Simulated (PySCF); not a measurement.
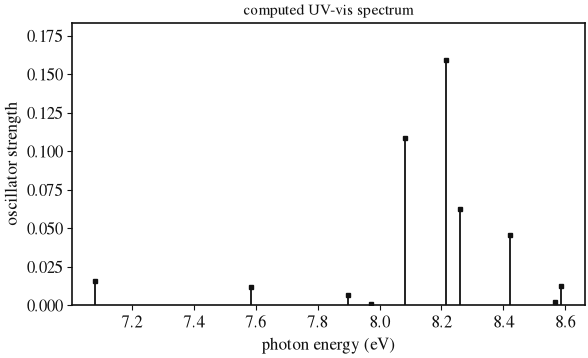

Vertical TDDFT excitations, ωB97X-D/def2-SVPD in PySCF, at a PBE0-D3(BJ)/def2-SVP geometry (no frequency check), gas phase. Only the first 10 singlet excitations are included.

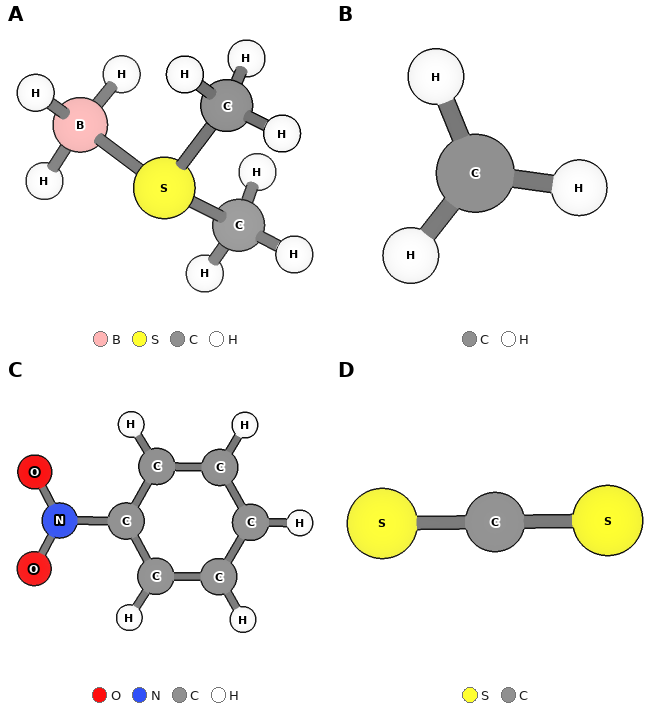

Which molecule gives this spectrum? Choose among the lettered structures. Charge and spin: A neutral singlet; B +1 singlet; C neutral singlet; D neutral singlet.

Answer. Structure A, C₂H₉BS, SMILES [BH3-][S+](C)C. Its lowest singlet lies at 7.08 eV (f = 0.016) and the brightest of those computed is S6 at 8.21 eV (151 nm), f = 0.159, mixed, the largest part being HOMO → LUMO+2 (30 %) (S7 lies within 0.06 eV, too close to order).

Note: core orbitals are frozen in the response.

Timing: 4 timed runs behind this (TDDFT wB97X-D/def2-SVPD; inputs of 3 to 14 atoms) took 1.7 s to 3.6 min of wall time each, on one thread of various Arm Neoverse and Intel Xeon processors. The hosts were shared, so the times are rough.
